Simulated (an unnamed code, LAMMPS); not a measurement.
# Glassy 63SiO2-9CaO-11ZnO-11SrO-6Sc2O3 (mol %) (98 atoms) in motion, part 2 of 3

How do the atoms of glassy 63SiO2-9CaO-11ZnO-11SrO-6Sc2O3 (mol %) (98 atoms) move, and what local order do they keep?

unnamed code; Kohn-Sham DFT, PBE, PAW (set soft_2), plane waves.

The cell: 22 Si, 3 Ca, 4 Zn, 4 Sr, 4 Sc and 61 O. The quench rate of 25 K/ps far exceeds what a furnace or splat quench reaches. The network of bonds at the start is that of the classical potential that made the cell. Sampling is at Γ alone, for a cell whose shortest periodic width is 11 Å.

So far. Step 3 (Single point at the start): Neighbours are counted within 2.08 Å (O-Si), 2.76 Å (O-Sc), 3.12 Å (O-Sr), 2.38 Å (O-Zn), 2.83 Å (O-Ca).

### Step 4. Dynamics at 300 K

Without a thermostat the total energy must stay constant, which tests forces and time step. The time step is 1.0 fs.

Input file input.yaml:

```yaml
crystal:
  lattice:
    - [11.06175, 0.0, 0.0]
    - [0.0, 11.06175, 0.0]
    - [0.0, 0.0, 11.06175]
  atoms:
    [... the 98 atom lines of step 3 ...]
kpoints:
  mp_grid: { grid: [1, 1, 1] }
hamiltonian:
  xc: pbe
scf:
  occupations: { method: fermi_dirac, width: 0.05 }
output:
  forces: true
md:
  timestep: 1.0
  n_steps: 260
  ensemble: nve
  temperature: 300
  initial_velocities: maxwell_boltzmann
  seed: 8608
```

On the command line:

```bash
dft run input.yaml --threads 4 --pin off --max-ram 8192MiB --backend cpu --events-out ev --progress --plain --runs-dir out
```

Numbers of over 12 decimals in the logs are rounded to 6 here.

What it wrote:

```text
Warning: md: disabling space-group detection — thermal motion breaks the input geometry's symmetry, so no spatial operation reduces the k-mesh or symmetrises the density; time reversal is kept, so that k and −k are solved as one point where they differ and the mesh holds both, and exact exchange and, on two spinor components, a DFT+U term hold to it where the run has them: [...]
[...]
Crystal: 98 atoms, lattice volume = 1353.541 Å³
Basis set: ecut = 420 eV, 26529 PW (Γ), exchange–correlation on 150×150×150 points (8 copies of the dense FFT grid, shifted against one another)
Bands: 406, of which v1, the nominal top of the filled ones, is band 308 counted from 1 (307 counted from 0)
Symmetry: 1 space group operations
k-points: 1
[...]
SCF iter   1: F=—  HF=-90159.288380 eV  |F-HF|=—  |Δ(HF+E_count)|=         —  Δρ=2.37e-3  dr2=1.13e-1  ethr=1.77e-3  ⟨swp⟩=7.0  Hψ=2036  notcnv=0  defer=70
[...]
SCF iter  10: F=-90159.292996 eV  HF=-90159.292995 eV  |F-HF|=6.38e-8  |Δ(HF+E_count)|=   2.63e-7  Δρ=2.53e-6  dr2=9.69e-8  ethr=1.59e-11  ⟨swp⟩=2.0  Hψ=1312  notcnv=0
SCF 1 converged in 10 iterations: F = -90159.292996 eV  dr2 = 9.69e-8
[...]
md step     0: t =     0.00 fs  T =   300.0 K  F+E_penalty+E_count = -90159.29299551 eV  E_kin = 3.761466 eV  conserved = -90155.53152954 eV  (10 SCF iters)
[... from here on, the SCF cycles and remarks between the steps are left out ...]
md step     1: t =     1.00 fs  T =   309.9 K  F+E_penalty+E_count = -90159.41790166 eV  E_kin = 3.885811 eV  conserved = -90155.53209047 eV  (8 SCF iters)
md step     2: t =     2.00 fs  T =   324.1 K  F+E_penalty+E_count = -90159.59619757 eV  E_kin = 4.063146 eV  conserved = -90155.53305160 eV  (9 SCF iters)
md step     3: t =     3.00 fs  T =   341.2 K  F+E_penalty+E_count = -90159.81215078 eV  E_kin = 4.277860 eV  conserved = -90155.53429095 eV  (9 SCF iters)
md step     4: t =     4.00 fs  T =   359.7 K  F+E_penalty+E_count = -90160.04554789 eV  E_kin = 4.509918 eV  conserved = -90155.53563037 eV  (9 SCF iters)
md step     5: t =     5.00 fs  T =   377.9 K  F+E_penalty+E_count = -90160.27445121 eV  E_kin = 4.737568 eV  conserved = -90155.53688356 eV  (4 SCF iters)
md step     6: t =     6.00 fs  T =   394.0 K  F+E_penalty+E_count = -90160.47811589 eV  E_kin = 4.940219 eV  conserved = -90155.53789682 eV  (4 SCF iters)
md step     7: t =     7.00 fs  T =   406.8 K  F+E_penalty+E_count = -90160.63943582 eV  E_kin = 5.100862 eV  conserved = -90155.53857383 eV  (4 SCF iters)
md step     8: t =     8.00 fs  T =   415.3 K  F+E_penalty+E_count = -90160.74653375 eV  E_kin = 5.207656 eV  conserved = -90155.53887808 eV  (4 SCF iters)
md step     9: t =     9.00 fs  T =   419.1 K  F+E_penalty+E_count = -90160.79343845 eV  E_kin = 5.254618 eV  conserved = -90155.53882049 eV  (3 SCF iters)
md step    10: t =    10.00 fs  T =   418.0 K  F+E_penalty+E_count = -90160.78001237 eV  E_kin = 5.241574 eV  conserved = -90155.53843842 eV  (9 SCF iters)
md step    11: t =    11.00 fs  T =   412.6 K  F+E_penalty+E_count = -90160.71137088 eV  E_kin = 5.173583 eV  conserved = -90155.53778826 eV  (4 SCF iters)
md step    12: t =    12.00 fs  T =   403.6 K  F+E_penalty+E_count = -90160.59698543 eV  E_kin = 5.060045 eV  conserved = -90155.53694083 eV  (4 SCF iters)
md step    13: t =    13.00 fs  T =   391.9 K  F+E_penalty+E_count = -90160.44955524 eV  E_kin = 4.913576 eV  conserved = -90155.53597889 eV  (4 SCF iters)
md step    14: t =    14.00 fs  T =   378.7 K  F+E_penalty+E_count = -90160.28367694 eV  E_kin = 4.748681 eV  conserved = -90155.53499606 eV  (4 SCF iters)
md step    15: t =    15.00 fs  T =   365.3 K  F+E_penalty+E_count = -90160.11434102 eV  E_kin = 4.580252 eV  conserved = -90155.53408869 eV  (4 SCF iters)
md step    16: t =    16.00 fs  T =   352.7 K  F+E_penalty+E_count = -90159.95533502 eV  E_kin = 4.421980 eV  conserved = -90155.53335473 eV  (3 SCF iters)
md step    17: t =    17.00 fs  T =   341.7 K  F+E_penalty+E_count = -90159.81770527 eV  E_kin = 4.284828 eV  conserved = -90155.53287758 eV  (3 SCF iters)
md step    18: t =    18.00 fs  T =   333.0 K  F+E_penalty+E_count = -90159.70847434 eV  E_kin = 4.175763 eV  conserved = -90155.53271129 eV  (3 SCF iters)
md step    19: t =    19.00 fs  T =   326.8 K  F+E_penalty+E_count = -90159.62981995 eV  E_kin = 4.096949 eV  conserved = -90155.53287139 eV  (3 SCF iters)
md step    20: t =    20.00 fs  T =   322.7 K  F+E_penalty+E_count = -90159.57888936 eV  E_kin = 4.045568 eV  conserved = -90155.53332144 eV  (8 SCF iters)
md step    21: t =    21.00 fs  T =   320.2 K  F+E_penalty+E_count = -90159.54833680 eV  E_kin = 4.014353 eV  conserved = -90155.53398393 eV  (4 SCF iters)
md step    22: t =    22.00 fs  T =   318.5 K  F+E_penalty+E_count = -90159.52758043 eV  E_kin = 3.992835 eV  conserved = -90155.53474544 eV  (4 SCF iters)
md step    23: t =    23.00 fs  T =   316.6 K  F+E_penalty+E_count = -90159.50466825 eV  E_kin = 3.969203 eV  conserved = -90155.53546506 eV  (4 SCF iters)
[...]
md step   253: t =   253.00 fs  T =   338.3 K  F+E_penalty+E_count = -90159.77719586 eV  E_kin = 4.241363 eV  conserved = -90155.53583310 eV  (4 SCF iters)
md step   254: t =   254.00 fs  T =   328.6 K  F+E_penalty+E_count = -90159.65573369 eV  E_kin = 4.120686 eV  conserved = -90155.53504798 eV  (4 SCF iters)
md step   255: t =   255.00 fs  T =   318.8 K  F+E_penalty+E_count = -90159.53115699 eV  E_kin = 3.996853 eV  conserved = -90155.53430361 eV  (4 SCF iters)
md step   256: t =   256.00 fs  T =   309.6 K  F+E_penalty+E_count = -90159.41499488 eV  E_kin = 3.881317 eV  conserved = -90155.53367796 eV  (3 SCF iters)
md step   257: t =   257.00 fs  T =   301.8 K  F+E_penalty+E_count = -90159.31690324 eV  E_kin = 3.783664 eV  conserved = -90155.53323887 eV  (3 SCF iters)
md step   258: t =   258.00 fs  T =   295.9 K  F+E_penalty+E_count = -90159.24359757 eV  E_kin = 3.710563 eV  conserved = -90155.53303429 eV  (3 SCF iters)
md step   259: t =   259.00 fs  T =   292.3 K  F+E_penalty+E_count = -90159.19812308 eV  E_kin = 3.665042 eV  conserved = -90155.53308132 eV  (4 SCF iters)
md step   260: t =   260.00 fs  T =   290.8 K  F+E_penalty+E_count = -90159.17959636 eV  E_kin = 3.646237 eV  conserved = -90155.53335977 eV  (8 SCF iters)
SCF converged after 8 iterations
Free energy (F): -90159.179596 eV
[...]
Internal energy: -90159.179596 eV  (E = F + TS)
E sigma→0 (E₀):  -90159.179596 eV
Fermi energy:    6.657305 eV
[...]
--- Forces (eV/Å), atoms counted from 1 ---
  atom   1  Si     0.86063185    -1.87307186    -0.12343418
  atom   2  Si     0.61846470    -3.07660445     0.87454946
  atom   3  Si     1.62968789     0.37319641     0.41821300
  atom   4  Si     0.35557583     0.20394608     3.17901481
  atom   5  Si     0.61248340    -3.85300588    -0.72726465
  atom   6  Si     2.25678783    -0.15738378    -0.03732400
  atom   7  Si    -1.42651014     0.59029247     1.19152857
  atom   8  Si    -1.90331978    -0.03835863    -1.18629878
  atom   9  Si    -0.37910714    -1.38798785     0.89680623
  atom  10  Si    -1.00408976     0.07830435     0.27296378
  atom  11  Si     0.71998831     1.88173510    -0.75428175
  atom  12  Si     1.12965486     0.44592899     1.98282913
  atom  13  Si    -1.16614225    -0.52939167    -1.23623462
  atom  14  Si     0.33296519     0.71507777     0.86588550
[...]
atom  97  O      0.44873092    -0.36243680    -0.04386182
  atom  98  O      1.42377772     0.08026596    -0.26788849
  max |Σ_I F_I| component: 1.13e-4 eV/Å
--- MD trajectory: 260 steps, t = 0.0 → 260.0 fs ---
  final state: T = 290.8 K   F+E_penalty+E_count = -90159.17959636 eV   E_kin = 3.646237 eV
  conserved energy: peak-to-peak 7.605e-3 eV (7.760e-5 eV/atom) over 260.0 fs
```

The job ended after 31 min (4 threads of Arm Neoverse V2, shared host; peak memory 2 GiB).

The program notes that it switched symmetry off.

The trajectory, sampled:

| time (fs) | T (K) | potential (meV/atom) | conserved (meV/atom) |
| --- | --- | --- | --- |
| 0.0 | 300 | 0.0 | 0.00 |
| 17.0 | 342 | -5.4 | -0.01 |
| 35.0 | 287 | 1.7 | -0.02 |
| 52.0 | 332 | -4.1 | -0.02 |
| 69.0 | 338 | -4.9 | -0.04 |
| 87.0 | 369 | -8.9 | -0.05 |
| 104.0 | 336 | -4.6 | -0.03 |
| 121.0 | 315 | -1.9 | -0.01 |
| 139.0 | 347 | -6.0 | -0.03 |
| 156.0 | 330 | -3.9 | -0.02 |
| 173.0 | 316 | -2.1 | -0.02 |
| 191.0 | 399 | -12.7 | -0.05 |
| 208.0 | 329 | -3.7 | -0.03 |
| 225.0 | 330 | -3.8 | -0.02 |
| 243.0 | 301 | -0.2 | -0.02 |
| 260.0 | 291 | 1.2 | -0.02 |

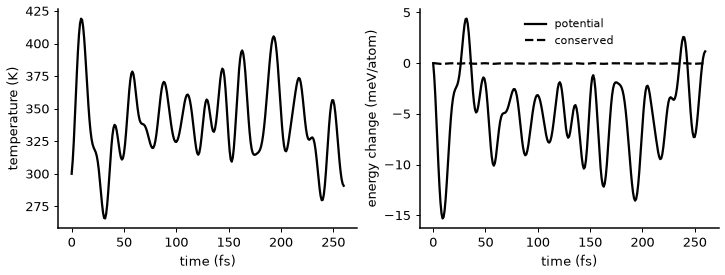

Temperature and energies against time.

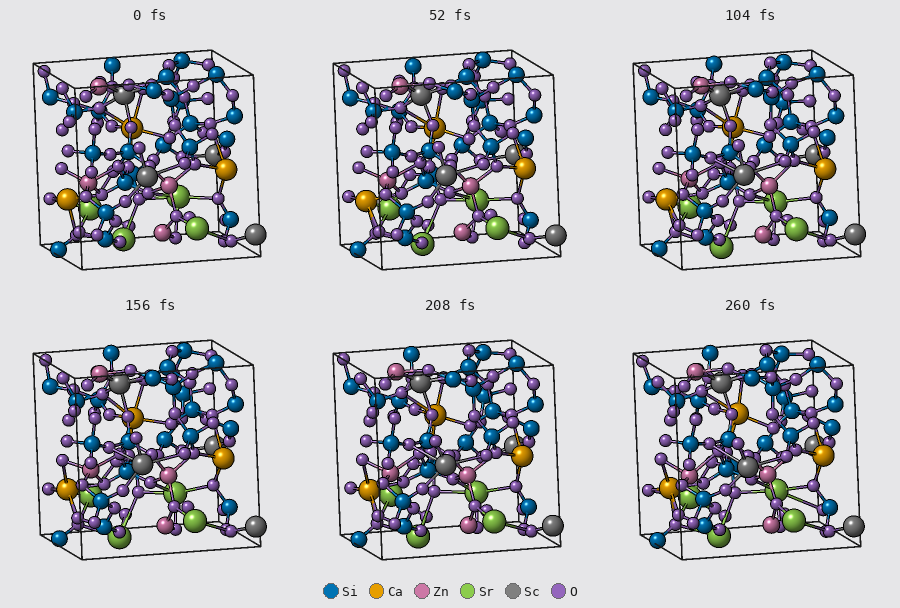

6 frames of the run. Bonds to atoms that aren't drawn are left out.

Mean square displacement from the first frame to the last: Si 0.064 Å², Ca 0.16 Å², Zn 0.14 Å², Sr 0.13 Å², Sc 0.059 Å², O 0.12 Å².

Mean square displacement against time lag:

| time lag (fs) | Ca (Å²) | O (Å²) | Sc (Å²) | Si (Å²) | Sr (Å²) | Zn (Å²) |
| --- | --- | --- | --- | --- | --- | --- |
| 1.0 | 1.6e-5 | 5.2e-5 | 1.6e-5 | 3.4e-5 | 9.7e-6 | 1.0e-5 |
| 11.0 | 0.00188 | 0.00559 | 0.00178 | 0.00348 | 0.00116 | 0.00125 |
| 22.0 | 0.00719 | 0.0161 | 0.00622 | 0.00899 | 0.00451 | 0.00483 |
| 38.0 | 0.0192 | 0.0291 | 0.0143 | 0.0130 | 0.0128 | 0.0136 |
| 49.0 | 0.0288 | 0.0369 | 0.0198 | 0.0157 | 0.0203 | 0.0216 |
| 60.0 | 0.0382 | 0.0430 | 0.0250 | 0.0189 | 0.0289 | 0.0308 |
| 70.0 | 0.0458 | 0.0495 | 0.0296 | 0.0229 | 0.0374 | 0.0399 |
| 81.0 | 0.0527 | 0.0585 | 0.0343 | 0.0280 | 0.0471 | 0.0503 |
| 92.0 | 0.0573 | 0.0670 | 0.0380 | 0.0320 | 0.0567 | 0.0605 |
| 108.0 | 0.0598 | 0.0785 | 0.0418 | 0.0375 | 0.0702 | 0.0745 |
| 119.0 | 0.0595 | 0.0852 | 0.0445 | 0.0416 | 0.0788 | 0.0830 |
| 130.0 | 0.0583 | 0.0907 | 0.0479 | 0.0450 | 0.0866 | 0.0905 |

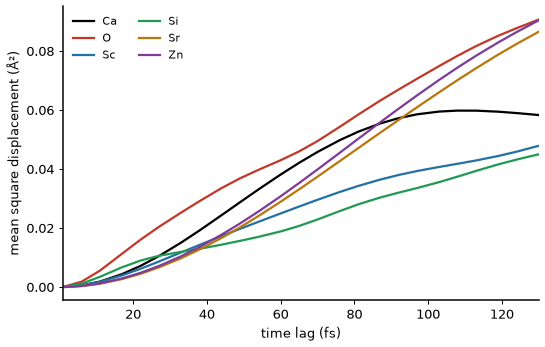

Mean square displacement, plotted against time lag.

Over the second half of 260 fs the temperature averages 342 K with swings of 30 K r.m.s. The conserved energy stays within 0.078 meV/atom, peak to peak. From first frame to last Ca has the largest mean square displacement, 0.16 Å² at the end; the farthest move is 0.90 Å. The count of bonds goes from 168 in the first frame to 172 in the last, by one set of cutoffs: 1 pairs passed out of them and 5 came within. The run spans 0.26 ps, too short for its means to be equilibrium values.

### Step 5. Distances and neighbours late in the run

The g(r) is a mean over the second half; what follows it is taken at the last frame.

Bonds before and after, by the cutoffs listed below:

| pair | bonds before | bonds after | mean before (Å) | mean after (Å) | spread before (Å) | spread after (Å) |
| --- | --- | --- | --- | --- | --- | --- |
| O-Si | 88 | 88 | 1.613 | 1.653 | 0.037 | 0.052 |
| O-Sc | 20 | 20 | 2.109 | 2.106 | 0.109 | 0.150 |
| O-Sr | 26 | 28 | 2.787 | 2.724 | 0.298 | 0.263 |
| O-Zn | 15 | 16 | 2.011 | 2.041 | 0.076 | 0.175 |
| O-Ca | 19 | 20 | 2.529 | 2.507 | 0.206 | 0.227 |

Density 3.07 g/cm³, 13.81 Å³ an atom.

Mean of 15 frames. g(r), total and by pair (bins of 0.2 Å):

| r (Å) | total | O-O | O-Si | O-Sc | O-Sr | O-Zn | O-Ca |
| --- | --- | --- | --- | --- | --- | --- | --- |
| 1.50 | 0.55 | 0.00 | 1.97 | 0.00 | 0.00 | 0.00 | 0.00 |
| 1.70 | 3.07 | 0.00 | 10.98 | 0.00 | 0.00 | 0.00 | 0.00 |
| 1.90 | 0.37 | 0.00 | 0.08 | 2.53 | 0.00 | 4.41 | 0.00 |
| 2.10 | 0.51 | 0.00 | 0.00 | 6.45 | 0.00 | 3.23 | 0.60 |
| 2.30 | 0.24 | 0.01 | 0.00 | 0.46 | 1.15 | 0.61 | 3.29 |
| 2.50 | 0.79 | 1.24 | 0.00 | 0.35 | 3.12 | 0.07 | 3.39 |
| 2.70 | 1.71 | 3.78 | 0.05 | 0.27 | 1.95 | 0.72 | 1.46 |
| 2.90 | 0.96 | 1.61 | 0.16 | 0.54 | 1.27 | 0.67 | 0.74 |
| 3.10 | 0.82 | 0.80 | 0.28 | 0.28 | 0.67 | 0.75 | 0.06 |
| 3.30 | 0.83 | 0.79 | 0.72 | 0.40 | 0.34 | 0.62 | 0.07 |
| 3.50 | 1.01 | 0.99 | 1.14 | 0.30 | 0.46 | 0.60 | 0.20 |
| 3.70 | 1.04 | 0.77 | 1.54 | 0.58 | 0.78 | 0.90 | 0.38 |
| 3.90 | 0.99 | 0.65 | 1.43 | 1.11 | 0.84 | 1.53 | 0.76 |
| 4.10 | 1.09 | 0.63 | 1.77 | 1.44 | 0.92 | 1.33 | 1.24 |
| 4.30 | 1.14 | 0.82 | 1.64 | 1.77 | 0.80 | 1.39 | 1.27 |
| 4.50 | 1.02 | 0.93 | 1.03 | 1.56 | 1.08 | 1.08 | 1.58 |
| 4.70 | 1.08 | 1.16 | 0.83 | 1.42 | 1.45 | 1.12 | 2.08 |
| 4.90 | 1.03 | 1.14 | 0.77 | 1.01 | 1.51 | 1.06 | 1.38 |
| 5.10 | 0.99 | 1.33 | 0.62 | 0.70 | 1.18 | 0.98 | 0.93 |
| 5.30 | 1.02 | 1.33 | 0.76 | 0.95 | 1.00 | 0.47 | 0.95 |

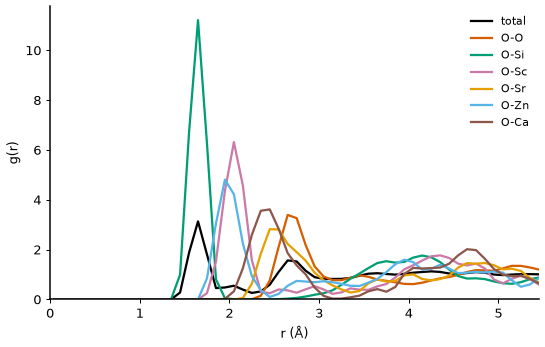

Pair distribution functions, lightly smoothed.

Bonds by pair of elements; cutoffs follow the first minimum of g(r), held within bounds set by covalent radii, and pairs that aren't listed don't count as bonded:

| pair A-B | cutoff (Å) | bonds | mean length (Å) | spread (Å) | shortest (Å) | B about A | A about B |
| --- | --- | --- | --- | --- | --- | --- | --- |
| O-Si | 2.16 | 88 | 1.65 | 0.052 | 1.54 | 1.44 | 4 |
| O-Sc | 2.76 | 20 | 2.11 | 0.15 | 1.92 | 0.328 | 5 |
| O-Sr | 3.43 | 28 | 2.72 | 0.263 | 2.33 | 0.459 | 7 |
| O-Zn | 2.48 | 16 | 2.04 | 0.175 | 1.80 | 0.262 | 4 |
| O-Ca | 3.18 | 20 | 2.51 | 0.227 | 2.13 | 0.328 | 6.67 |

How many atoms have how many bonded neighbours:

| element | mean | 2 | 3 | 4 | 5 | 6 | 7 | 8 |
| --- | --- | --- | --- | --- | --- | --- | --- | --- |
| Ca | 6.67 | 0 | 0 | 0 | 0 | 1 | 2 | 0 |
| O | 2.82 | 22 | 28 | 11 | 0 | 0 | 0 | 0 |
| Sc | 5 | 0 | 0 | 1 | 2 | 1 | 0 | 0 |
| Si | 4 | 0 | 0 | 22 | 0 | 0 | 0 | 0 |
| Sr | 7 | 0 | 0 | 0 | 0 | 1 | 2 | 1 |
| Zn | 4 | 0 | 1 | 2 | 1 | 0 | 0 | 0 |

Bond angles (no mean is given where the spread exceeds 20°):

| angle | count | mean (°) | spread (°) |
| --- | --- | --- | --- |
| O-Si-O | 132 | 109 | 6.6 |
| O-Sr-O | 85 | - | - |
| O-Ca-O | 57 | - | - |
| O-Sc-O | 41 | - | - |
| Si-O-Sr | 31 | 111 | 20 |

Oxygen atoms by the number of network formers (Si, P, Ge, B, Al, As, Ga) bound to them:

| network formers bound to O | O atoms | per cent |
| --- | --- | --- |
| 0 | 2 | 3.3 |
| 1 | 30 | 49.2 |
| 2 | 29 | 47.5 |

Network units: each former by its oxygen neighbours and how many of them bridge to another former:

| former | O neighbours | bridging O | atoms |
| --- | --- | --- | --- |
| Si | 4 | 1 | 1 |
| Si | 4 | 2 | 8 |
| Si | 4 | 3 | 11 |
| Si | 4 | 4 | 2 |

Bond length by coordination (bonds to H left out):

| element | coordination | atoms | mean bond length (Å) |
| --- | --- | --- | --- |
| Ca | 6 | 1 | 2.42 |
| Ca | 7 | 2 | 2.54 |
| O | 2 | 22 | 1.69 |
| O | 3 | 28 | 2.04 |
| O | 4 | 11 | 2.30 |
| Sc | 4 | 1 | 2.04 |
| Sc | 5 | 2 | 2.1 |
| Sc | 6 | 1 | 2.16 |
| Sr | 6 | 1 | 2.65 |
| Sr | 7 | 2 | 2.74 |
| Sr | 8 | 1 | 2.75 |
| Zn | 3 | 1 | 1.92 |
| Zn | 4 | 2 | 2.02 |
| Zn | 5 | 1 | 2.14 |

Rings of the network by King's shortest-path rule, up to 12 atoms, one path for each pair of neighbours; H, halogens, alkali and alkaline-earth atoms are left out, and the last column divides by all other atoms, bonded or not:

| ring size (atoms) | rings | per network atom |
| --- | --- | --- |
| 4 | 3 | 0.033 |
| 6 | 7 | 0.077 |
| 8 | 9 | 0.099 |
| 10 | 25 | 0.275 |
| 12 | 17 | 0.187 |

For some of the pairs, g(r) has its first main peak near 2.7 Å (O-O), 1.6 Å (O-Si), 2.1 Å (O-Sc), 2.5 Å (O-Sr), 2.0 Å (O-Zn) and 2.4 Å (O-Ca). With the cutoffs above, 67 % of Ca atoms have 7, 46 % of O atoms have 3, 50 % of Sc atoms have 5 and all Si atoms have 4 bonded neighbours. The O-Si-O angle averages 109° with a spread of 7°. Counting bonds to Si alone, not to Sc and Zn, 48 % of the oxygens join two of these atoms and 49 % one; 3 % join none. The commonest Si unit has 4 oxygens, 3 of them shared with other formers (11 of 22 atoms). Rings of 10 atoms are the most common (41 % of those counted); sizes run from 4 to 12, where the search stops.

[end of part 2 of 3]

[Logs are printed without paths, hosts, clocks, repeated set-up lines and the standing remarks that a program may print on its own settings, such as how far it seeks lower states.]

[Hosts, paths, dates, database ids (printed as entryN), source tags and the programs' standing remarks are cut or masked in the printed files.]
